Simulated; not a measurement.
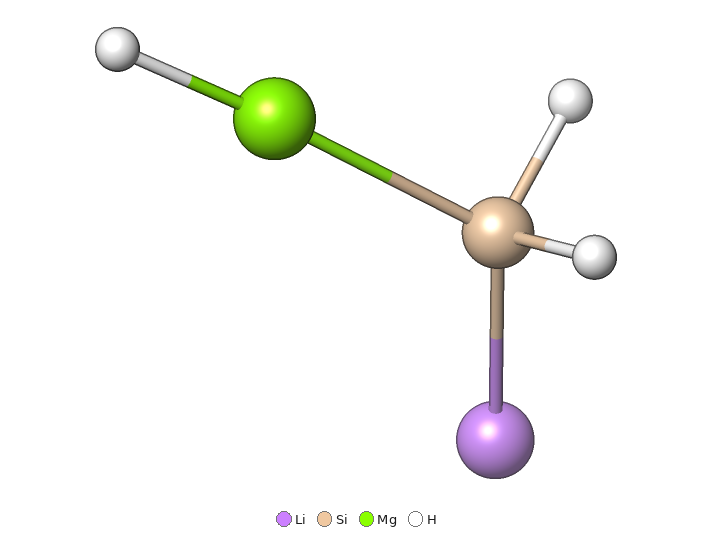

Computed geometry: PBE-D4/def2-SVP optimisation. No frequency run is at hand to confirm it as a minimum. Properties computed with RKS PBE-D4/def2-SVP.

Q: Estimate the dipole moment.

A: 7.06 D.

Timing: the run behind this (6 atoms in its input) took 12 s on 2 threads of Arm Neoverse V2. The host was shared, so the time is rough. The program was a development build.
